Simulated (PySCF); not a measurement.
# CH8GeOSi: core binding energies at several levels of theory

Aim: compute the core binding energies of CH8GeOSi (`CO[SiH2][GeH3]`) at several levels, and see how far they spread and what each costs.

Programs: PySCF 2.14.0, with density-fitted response routines of our own. Each step states its level of theory. These are calculated values for one molecule in the gas phase, unless marked as measured. Atoms count from 0, in the outputs and in this text.

### 1 The starting structure

12 atoms, charge 0, multiplicity 1; geometry from: GFN2-xTB. The atoms were then displaced at random by about 0.01 Å, so the start is not that level's minimum.

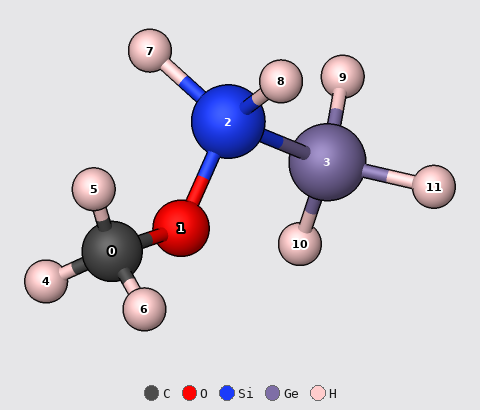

The starting geometry (carbon dark grey, oxygen red, silicon blue, germanium purple, hydrogen pink), atoms numbered.

### 2 Optimising the geometry at PBE0-D3(BJ)/def2-SVP

What the job is given:

```
{"job": {"xc": "PBE0", "basis": "def2-SVP", "d3": "d3bj", "grid": 1, "shake": 0.01, "kind": "geom"}, "charge": 0, "multiplicity": 1}
C      2.242480     0.405530     0.106570
O      0.823630     0.445430     0.023100
Si    -0.214010    -0.805430     0.011760
Ge    -2.194450     0.289970    -0.136840
H      2.632380     0.879460    -0.810540
H      2.603580    -0.579680     0.194330
H      2.547580     1.011650     0.970120
H      0.090130    -1.706820    -1.107330
H     -0.046130    -1.614720     1.252200
H     -3.264120    -0.544650    -0.825780
H     -2.284680     1.587230    -0.862290
H     -2.896690     0.603750     1.175670
```

On the command line:

```bash
$ OMP_NUM_THREADS=1 python probes_run.py task.json out
```

This one command runs all jobs of the session in turn.

The program printed:

```text
step   0  E = -2483.68466990  max force = 0.038438
step   1  E = -2483.69666327  max force = 0.009098
step   2  E = -2483.69705294  max force = 0.003340
step   3  E = -2483.69718476  max force = 0.001238
step   4  E = -2483.69723208  max force = 0.001509
step   5  E = -2483.69734922  max force = 0.002803
step   6  E = -2483.69745735  max force = 0.002589
step   7  E = -2483.69763970  max force = 0.004063
step   8  E = -2483.69791903  max force = 0.003970
step   9  E = -2483.69819751  max force = 0.004155
step  10  E = -2483.69831946  max force = 0.002357
step  11  E = -2483.69845153  max force = 0.002051
step  12  E = -2483.69853417  max force = 0.002398
step  13  E = -2483.69871496  max force = 0.003519
step  14  E = -2483.69885114  max force = 0.002799
step  15  E = -2483.69891616  max force = 0.000700
step  16  E = -2483.69892924  max force = 0.000625
step  17  E = -2483.69893436  max force = 0.000558
step  18  E = -2483.69893736  max force = 0.000452
step  19  E = -2483.69893774  max force = 0.000276
optimisation converged
```

It took 2 min on 1 thread of Arm Neoverse V1, shared host; peak memory 0.49 GiB.

The steps of the relaxation:

| step | energy from step 0 (eV) | largest force component (eV/Å) |
| --- | --- | --- |
| 0 | 0.0000 | 1.9766 |
| 1 | -0.3264 | 0.4678 |
| 2 | -0.3370 | 0.1717 |
| 3 | -0.3405 | 0.0637 |
| 4 | -0.3418 | 0.0776 |
| 5 | -0.3450 | 0.1441 |
| 6 | -0.3480 | 0.1331 |
| 7 | -0.3529 | 0.2089 |
| 8 | -0.3605 | 0.2041 |
| 9 | -0.3681 | 0.2137 |
| 10 | -0.3714 | 0.1212 |
| 11 | -0.3750 | 0.1055 |
| 12 | -0.3773 | 0.1233 |
| 13 | -0.3822 | 0.1810 |
| 14 | -0.3859 | 0.1439 |
| 15 | -0.3877 | 0.0360 |
| 16 | -0.3880 | 0.0321 |
| 17 | -0.3882 | 0.0287 |
| 18 | -0.3882 | 0.0232 |
| 19 | -0.3882 | 0.0142 |

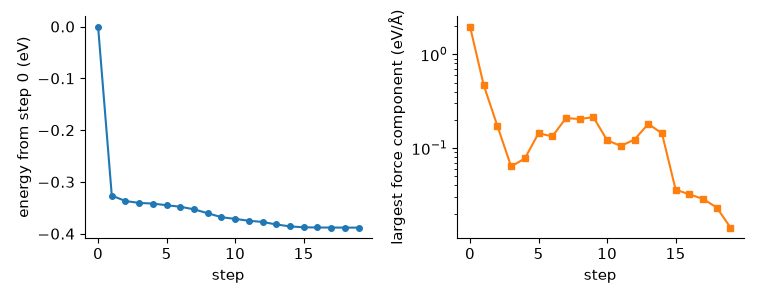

Energy and force, step by step.

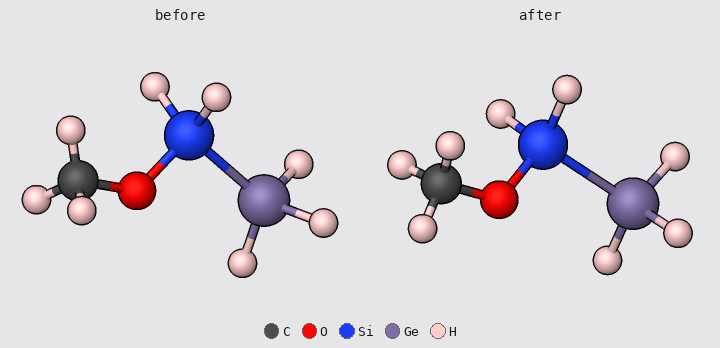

The geometry before (left) and after (right).

Close pairs (by a distance rule), those that changed most:

| bond | before (Å) | after (Å) | change (Å) |
| --- | --- | --- | --- |
| Si2–Ge3 | 2.268 | 2.373 | +0.105 |
| C0–H5 | 1.053 | 1.106 | +0.053 |
| Ge3–H10 | 1.489 | 1.539 | +0.050 |
| O1–Si2 | 1.625 | 1.668 | +0.043 |
| Si2–H7 | 1.469 | 1.501 | +0.032 |
| C0–O1 | 1.422 | 1.401 | -0.021 |
| Ge3–H9 | 1.522 | 1.542 | +0.020 |
| Ge3–H11 | 1.521 | 1.539 | +0.018 |

The final coordinates are the input of the step that follows.

| at the end point | value |
| --- | --- |
| rotational constants (GHz, main isotopes) | 11.932, 1.253, 1.174 |
| dipole moment (D) | 1.20 |

### 3 Core holes by ΔSCF: SCAN, X2C

What the job is given:

```
{"job": {"kind": "xps"}, "charge": 0, "multiplicity": 1}
C      2.264828     0.390117     0.255823
O      0.873771     0.550889     0.218532
Si    -0.184735    -0.674776    -0.180361
Ge    -2.364351     0.259922    -0.094864
H      2.675134     0.102423    -0.730249
H      2.574353    -0.375851     0.990944
H      2.723983     1.346488     0.548721
H      0.115205    -1.202113    -1.552814
H     -0.048507    -1.822202     0.776644
H     -3.407008    -0.804109    -0.491607
H     -2.484139     1.442430    -1.072957
H     -2.698148     0.757972     1.322824
```

With the program's defaults for keys left out, this is: delta-SCF UKS SCAN, pcX-2 on the ionised atom, pcseg-1 elsewhere, spin-free X2C.

The program printed:

```text
ground state, core basis on atom 0 (C), 144 functions
  cycle   1  E = -2502.07975574  |g| = 6.24e-01
  cycle   2  E = -2501.80426410  |g| = 1.31e+00
  cycle   3  E = -2502.15489205  |g| = 8.80e-02
  cycle   4  E = -2502.15633250  |g| = 3.84e-02
  cycle   5  E = -2502.15667405  |g| = 1.22e-02
  cycle   6  E = -2502.15670503  |g| = 1.59e-03
  cycle   7  E = -2502.15670821  |g| = 7.74e-04
  cycle   8  E = -2502.15670670  |g| = 6.87e-05
  E(ground) = -2502.32345846 Eh
hole in C 1s of atom 0
  cycle   1  E = -2490.86022291  |g| = 1.50e+00
  cycle   2  E = -2488.89119478  |g| = 2.33e+00
  cycle   3  E = -2491.19705176  |g| = 6.78e-01
  cycle   4  E = -2491.33928089  |g| = 4.41e-01
  cycle   5  E = -2491.40708299  |g| = 1.10e-01
  cycle   6  E = -2491.41137108  |g| = 2.87e-02
  cycle   7  E = -2491.41189474  |g| = 7.10e-03
  cycle   8  E = -2491.41193788  |g| = 2.57e-03
  cycle   9  E = -2491.41194426  |g| = 1.42e-03
  cycle  10  E = -2491.41194835  |g| = 6.05e-04
  cycle  11  E = -2491.41194917  |g| = 1.71e-04
  E(ion) = -2491.57754297 Eh   <S^2> = 0.7733   hole on atom = 1.000   binding energy = 292.411 eV
ground state, core basis on atom 1 (O), 144 functions
  cycle   1  E = -2502.18851287  |g| = 9.89e-02
  cycle   2  E = -2502.18772178  |g| = 7.77e-02
  cycle   3  E = -2502.18817684  |g| = 6.15e-02
  cycle   4  E = -2502.18883860  |g| = 5.11e-03
  cycle   5  E = -2502.18884404  |g| = 8.46e-04
  cycle   6  E = -2502.18884390  |g| = 1.29e-04
  E(ground) = -2502.35360527 Eh
hole in O 1s of atom 1
  cycle   1  E = -2481.58492775  |g| = 2.23e+00
  cycle   2  E = -2481.02439391  |g| = 2.25e+00
  cycle   3  E = -2482.35332690  |g| = 4.24e-01
  cycle   4  E = -2482.40763206  |g| = 1.13e-01
  cycle   5  E = -2482.41516226  |g| = 3.21e-02
  cycle   6  E = -2482.41593629  |g| = 5.53e-03
  cycle   7  E = -2482.41595290  |g| = 1.90e-03
  cycle   8  E = -2482.41595381  |g| = 7.26e-04
  cycle   9  E = -2482.41595607  |g| = 1.76e-04
  E(ion) = -2482.58120307 Eh   <S^2> = 0.7623   hole on atom = 1.000   binding energy = 538.034 eV
ground state, core basis on atom 2 (Si), 155 functions
  cycle   1  E = -2502.25346790  |g| = 2.96e-01
  cycle   2  E = -2502.25150171  |g| = 1.31e-01
  cycle   3  E = -2502.24928793  |g| = 1.65e-01
  cycle   4  E = -2502.25441430  |g| = 1.39e-02
  cycle   5  E = -2502.25444408  |g| = 1.98e-03
  cycle   6  E = -2502.25444439  |g| = 2.56e-04
  E(ground) = -2502.38061212 Eh
hole in Si 1s of atom 2
  cycle   1  E = -2433.30901910  |g| = 4.35e+00
  cycle   2  E = -2433.13233720  |g| = 2.26e+00
  cycle   3  E = -2433.81461380  |g| = 9.21e-01
  cycle   4  E = -2434.30031136  |g| = 4.10e-01
  cycle   5  E = -2434.34869284  |g| = 2.39e-01
  cycle   6  E = -2434.37422599  |g| = 3.42e-02
  cycle   7  E = -2434.37464046  |g| = 1.25e-02
  cycle   8  E = -2434.37470943  |g| = 4.41e-03
  cycle   9  E = -2434.37472132  |g| = 7.70e-04
  cycle  10  E = -2434.37472073  |g| = 1.84e-04
  E(ion) = -2434.50792068 Eh   <S^2> = 0.7523   hole on atom = 1.000   binding energy = 1846.910 eV
hole in Si 2p of atom 2
  cycle   1  E = -2497.96991126  |g| = 1.24e+00
  cycle   2  E = -2497.66684391  |g| = 1.23e+00
  cycle   3  E = -2498.22923341  |g| = 3.42e-01
  cycle   4  E = -2498.28840781  |g| = 1.76e-01
  cycle   5  E = -2498.29737625  |g| = 7.92e-02
  cycle   6  E = -2498.30061865  |g| = 7.77e-03
  cycle   7  E = -2498.30063315  |g| = 4.78e-03
  cycle   8  E = -2498.30064588  |g| = 7.23e-04
  cycle   9  E = -2498.30064581  |g| = 2.15e-04
  E(ion) = -2498.43697055 Eh   <S^2> = 0.7515   hole on atom = 1.002   binding energy = 107.312 eV
  2p3/2 = 107.072 eV   2p1/2 = 107.697 eV
```

Wall time 23 s (1 thread of Arm Neoverse V1, shared host); peak memory 0.49 GiB.

Binding energies by hole, beside the orbital energy of the ground state; the difference holds orbital relaxation and, for a density functional, its self-interaction error:

| hole | stands for | environment | ΔSCF (eV; 2p as the shell's mean) | −ε (eV) | ⟨S²⟩ |
| --- | --- | --- | --- | --- | --- |
| C1s on C0 | C0 | methyl carbon bonded to O | 292.41 | 275.0 | 0.773 |
| O1s on O1 | O1 | oxygen bonded to C, Si | 538.03 | 516.7 | 0.762 |
| Si1s on Si2 | Si2 | silicon bonded to Ge, O, 2 H | 1846.91 | 1793.9 | 0.752 |
| Si2p on Si2 | Si2 | silicon bonded to Ge, O, 2 H | 107.28 | 96.6 | 0.751 |

With the spin-orbit splitting: Si2 2p3/2 107.07, 2p1/2 107.70 eV. The table gives each 2p level as the mean over the whole 2p shell (two parts 2p3/2, one part 2p1/2), which differs a little from the single hole in the log.

### 4 Core-electron binding energies: B3LYP, X2C

Settings changed since step 3:

```diff
@@ -1,2 +1,2 @@
-{"job": {"kind": "xps"}, "charge": 0, "multiplicity": 1}
+{"job": {"kind": "xps", "xc": "B3LYP"}, "charge": 0, "multiplicity": 1}
 C      2.264828     0.390117     0.255823
```

Method: delta-SCF UKS B3LYP, pcX-2 on the ionised atom, pcseg-1 elsewhere, spin-free X2C.

The program printed:

```text
ground state, core basis on atom 0 (C), 144 functions
  cycle   1  E = -2502.24681415  |g| = 6.31e-01
  cycle   2  E = -2502.05079582  |g| = 1.18e+00
  cycle   3  E = -2502.32258747  |g| = 5.64e-02
  cycle   4  E = -2502.32319271  |g| = 1.93e-02
  cycle   5  E = -2502.32327841  |g| = 7.34e-03
  cycle   6  E = -2502.32329280  |g| = 8.06e-04
  cycle   7  E = -2502.32329298  |g| = 2.45e-04
  E(ground) = -2502.32632915 Eh
hole in C 1s of atom 0
  cycle   1  E = -2491.02928138  |g| = 1.50e+00
  cycle   2  E = -2489.60828696  |g| = 2.19e+00
  cycle   3  E = -2491.46499743  |g| = 4.84e-01
  cycle   4  E = -2491.53505972  |g| = 3.30e-01
  cycle   5  E = -2491.57241998  |g| = 7.75e-02
  cycle   6  E = -2491.57472578  |g| = 1.55e-02
  cycle   7  E = -2491.57487887  |g| = 2.76e-03
  cycle   8  E = -2491.57488908  |g| = 9.63e-04
  cycle   9  E = -2491.57488979  |g| = 4.39e-04
  E(ion) = -2491.57786579 Eh   <S^2> = 0.7613   hole on atom = 1.000   binding energy = 292.481 eV
ground state, core basis on atom 1 (O), 144 functions
  cycle   1  E = -2502.35389615  |g| = 6.88e-02
  cycle   2  E = -2502.35364628  |g| = 4.87e-02
  cycle   3  E = -2502.35382972  |g| = 3.65e-02
  cycle   4  E = -2502.35405444  |g| = 2.13e-03
  cycle   5  E = -2502.35405275  |g| = 3.00e-04
  E(ground) = -2502.35692821 Eh
hole in O 1s of atom 1
  cycle   1  E = -2481.76534562  |g| = 2.24e+00
  cycle   2  E = -2481.35796679  |g| = 2.20e+00
  cycle   3  E = -2482.55765689  |g| = 3.25e-01
  cycle   4  E = -2482.58840357  |g| = 6.90e-02
  cycle   5  E = -2482.59050888  |g| = 1.71e-02
  cycle   6  E = -2482.59067133  |g| = 3.02e-03
  cycle   7  E = -2482.59067425  |g| = 1.02e-03
  cycle   8  E = -2482.59067632  |g| = 2.89e-04
  E(ion) = -2482.59360802 Eh   <S^2> = 0.7569   hole on atom = 1.000   binding energy = 537.787 eV
ground state, core basis on atom 2 (Si), 155 functions
  cycle   1  E = -2502.39311089  |g| = 1.71e-01
  cycle   2  E = -2502.39262365  |g| = 8.20e-02
  cycle   3  E = -2502.39267095  |g| = 7.47e-02
  cycle   4  E = -2502.39367408  |g| = 1.07e-02
  cycle   5  E = -2502.39369384  |g| = 1.18e-03
  cycle   6  E = -2502.39369280  |g| = 1.42e-04
  E(ground) = -2502.39715771 Eh
hole in Si 1s of atom 2
  cycle   1  E = -2433.48449830  |g| = 4.39e+00
  cycle   2  E = -2433.65335959  |g| = 2.10e+00
  cycle   3  E = -2434.26347287  |g| = 7.45e-01
  cycle   4  E = -2434.51491621  |g| = 3.60e-01
  cycle   5  E = -2434.55986546  |g| = 1.51e-01
  cycle   6  E = -2434.57032958  |g| = 1.37e-02
  cycle   7  E = -2434.57039562  |g| = 6.45e-03
  cycle   8  E = -2434.57041576  |g| = 7.82e-04
  cycle   9  E = -2434.57041704  |g| = 1.58e-04
  E(ion) = -2434.57383814 Eh   <S^2> = 0.7518   hole on atom = 1.000   binding energy = 1845.567 eV
hole in Si 2p of atom 2
  cycle   1  E = -2498.11685644  |g| = 1.23e+00
  cycle   2  E = -2498.03137039  |g| = 1.08e+00
  cycle   3  E = -2498.41936856  |g| = 2.56e-01
  cycle   4  E = -2498.44637834  |g| = 1.36e-01
  cycle   5  E = -2498.45247118  |g| = 4.39e-02
  cycle   6  E = -2498.45348155  |g| = 4.75e-03
  cycle   7  E = -2498.45349245  |g| = 1.28e-03
  cycle   8  E = -2498.45349383  |g| = 3.13e-04
  E(ion) = -2498.45688455 Eh   <S^2> = 0.7522   hole on atom = 1.002   binding energy = 107.220 eV
  2p3/2 = 107.038 eV   2p1/2 = 107.658 eV
```

It took 31 s on 1 thread of Arm Neoverse V1, shared host; peak memory 0.65 GiB.

The holes in one table. −ε is the ground-state orbital energy:

| hole | stands for | environment | ΔSCF (eV; 2p as the shell's mean) | −ε (eV) | ⟨S²⟩ |
| --- | --- | --- | --- | --- | --- |
| C1s on C0 | C0 | methyl carbon bonded to O | 292.48 | 278.4 | 0.761 |
| O1s on O1 | O1 | oxygen bonded to C, Si | 537.79 | 520.9 | 0.757 |
| Si1s on Si2 | Si2 | silicon bonded to Ge, O, 2 H | 1845.57 | 1803.5 | 0.752 |
| Si2p on Si2 | Si2 | silicon bonded to Ge, O, 2 H | 107.24 | 99.3 | 0.752 |

With the spin-orbit splitting: Si2 2p3/2 107.04, 2p1/2 107.66 eV. The table gives each 2p level as the mean over the whole 2p shell (two parts 2p3/2, one part 2p1/2), which differs a little from the single hole in the log.

### 5 Core-electron binding energies: PBE0, X2C

Settings changed since step 4:

```diff
@@ -1,2 +1,2 @@
-{"job": {"kind": "xps", "xc": "B3LYP"}, "charge": 0, "multiplicity": 1}
+{"job": {"kind": "xps", "xc": "PBE0"}, "charge": 0, "multiplicity": 1}
 C      2.264828     0.390117     0.255823
```

With the program's defaults for keys left out, this is: delta-SCF UKS PBE0, pcX-2 on the ionised atom, pcseg-1 elsewhere, spin-free X2C.

The program printed:

```text
ground state, core basis on atom 0 (C), 144 functions
  cycle   1  E = -2501.65542227  |g| = 5.70e-01
  cycle   2  E = -2501.53310490  |g| = 9.74e-01
  cycle   3  E = -2501.71815078  |g| = 4.42e-02
  cycle   4  E = -2501.71852137  |g| = 1.23e-02
  cycle   5  E = -2501.71855872  |g| = 4.84e-03
  cycle   6  E = -2501.71856355  |g| = 5.87e-04
  cycle   7  E = -2501.71856320  |g| = 1.80e-04
  E(ground) = -2501.72095348 Eh
hole in C 1s of atom 0
  cycle   1  E = -2490.44793786  |g| = 1.50e+00
  cycle   2  E = -2489.45326057  |g| = 1.96e+00
  cycle   3  E = -2490.91821225  |g| = 3.94e-01
  cycle   4  E = -2490.97191988  |g| = 2.32e-01
  cycle   5  E = -2490.99065111  |g| = 6.68e-02
  cycle   6  E = -2490.99233298  |g| = 1.20e-02
  cycle   7  E = -2490.99242738  |g| = 2.63e-03
  cycle   8  E = -2490.99243391  |g| = 1.04e-03
  cycle   9  E = -2490.99243756  |g| = 3.98e-04
  E(ion) = -2490.99477601 Eh   <S^2> = 0.7648   hole on atom = 1.000   binding energy = 291.874 eV
ground state, core basis on atom 1 (O), 144 functions
  cycle   1  E = -2501.74990582  |g| = 9.18e-02
  cycle   2  E = -2501.74972718  |g| = 4.43e-02
  cycle   3  E = -2501.74972374  |g| = 4.50e-02
  cycle   4  E = -2501.75006927  |g| = 2.39e-03
  cycle   5  E = -2501.75006974  |g| = 4.00e-04
  E(ground) = -2501.75232677 Eh
hole in O 1s of atom 1
  cycle   1  E = -2481.17541511  |g| = 2.24e+00
  cycle   2  E = -2480.89258993  |g| = 2.09e+00
  cycle   3  E = -2481.97506205  |g| = 3.04e-01
  cycle   4  E = -2482.00230222  |g| = 6.10e-02
  cycle   5  E = -2482.00388121  |g| = 1.44e-02
  cycle   6  E = -2482.00399133  |g| = 2.68e-03
  cycle   7  E = -2482.00399468  |g| = 9.69e-04
  cycle   8  E = -2482.00399567  |g| = 2.97e-04
  E(ion) = -2482.00629430 Eh   <S^2> = 0.7582   hole on atom = 1.000   binding energy = 537.317 eV
ground state, core basis on atom 2 (Si), 155 functions
  cycle   1  E = -2501.78811654  |g| = 2.15e-01
  cycle   2  E = -2501.78748444  |g| = 8.62e-02
  cycle   3  E = -2501.78724365  |g| = 9.08e-02
  cycle   4  E = -2501.78875407  |g| = 7.31e-03
  cycle   5  E = -2501.78876057  |g| = 7.72e-04
  cycle   6  E = -2501.78876229  |g| = 1.24e-04
  E(ground) = -2501.79150459 Eh
hole in Si 1s of atom 2
  cycle   1  E = -2432.91037134  |g| = 4.38e+00
  cycle   2  E = -2433.24001239  |g| = 1.95e+00
  cycle   3  E = -2433.77203200  |g| = 6.46e-01
  cycle   4  E = -2433.95682038  |g| = 3.03e-01
  cycle   5  E = -2433.98982236  |g| = 1.16e-01
  cycle   6  E = -2433.99592609  |g| = 1.03e-02
  cycle   7  E = -2433.99596190  |g| = 4.72e-03
  cycle   8  E = -2433.99597419  |g| = 5.68e-04
  cycle   9  E = -2433.99597479  |g| = 1.53e-04
  E(ion) = -2433.99866970 Eh   <S^2> = 0.7519   hole on atom = 1.000   binding energy = 1844.737 eV
hole in Si 2p of atom 2
  cycle   1  E = -2497.52473412  |g| = 1.23e+00
  cycle   2  E = -2497.51271609  |g| = 9.85e-01
  cycle   3  E = -2497.83376873  |g| = 2.27e-01
  cycle   4  E = -2497.85535004  |g| = 1.14e-01
  cycle   5  E = -2497.85972509  |g| = 3.62e-02
  cycle   6  E = -2497.86040023  |g| = 3.95e-03
  cycle   7  E = -2497.86040947  |g| = 1.15e-03
  cycle   8  E = -2497.86041079  |g| = 3.13e-04
  E(ion) = -2497.86307566 Eh   <S^2> = 0.7527   hole on atom = 1.002   binding energy = 106.898 eV
  2p3/2 = 106.716 eV   2p1/2 = 107.334 eV
```

Run time: 31 s. Hardware: 1 thread of Arm Neoverse V1, shared host; peak memory 0.65 GiB.

The holes in one table. −ε is the ground-state orbital energy:

| hole | stands for | environment | ΔSCF (eV; 2p as the shell's mean) | −ε (eV) | ⟨S²⟩ |
| --- | --- | --- | --- | --- | --- |
| C1s on C0 | C0 | methyl carbon bonded to O | 291.87 | 279.7 | 0.765 |
| O1s on O1 | O1 | oxygen bonded to C, Si | 537.32 | 523.1 | 0.758 |
| Si1s on Si2 | Si2 | silicon bonded to Ge, O, 2 H | 1844.74 | 1807.2 | 0.752 |
| Si2p on Si2 | Si2 | silicon bonded to Ge, O, 2 H | 106.92 | 100.1 | 0.753 |

With the spin-orbit splitting: Si2 2p3/2 106.72, 2p1/2 107.33 eV. The table gives each 2p level as the mean over the whole 2p shell (two parts 2p3/2, one part 2p1/2), which differs a little from the single hole in the log.

[end of part 1 of 3]
